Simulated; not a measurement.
# Where Ba sits on Ru(0001)

Ba atoms on one face of a Ru(0001) slab of four planes, one for every four atoms of the outermost plane. The atoms were relaxed with PBE. Deeper planes are drawn paler.

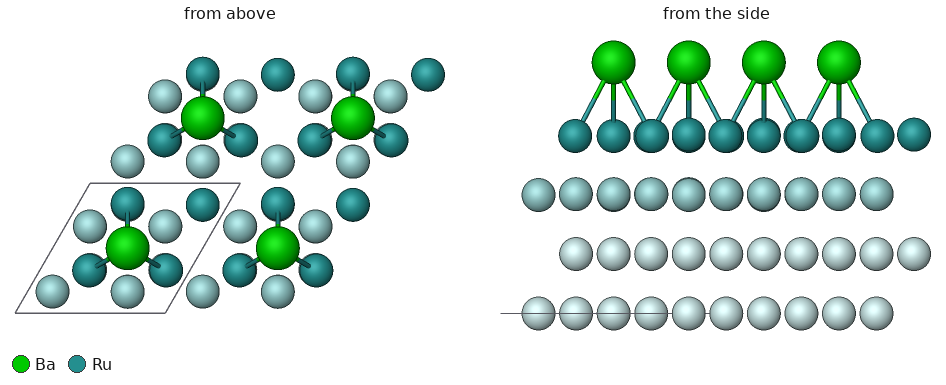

Each Ba sits in a hollow between three atoms, 2.63 Å above the outermost plane of Ru, with Ba–Ru distances of 3.09 Å. No atom of the second plane lies below it, which makes it the fcc hollow. Whether another site would be lower in energy isn't told by this run.

Measured cost: 3.5 min on 4 threads of Arm Neoverse V1, shared host (relaxation of atoms and DOS, PBE, BaRu16, 17 atoms, k-mesh 6×6×1, cutoff 420 eV).
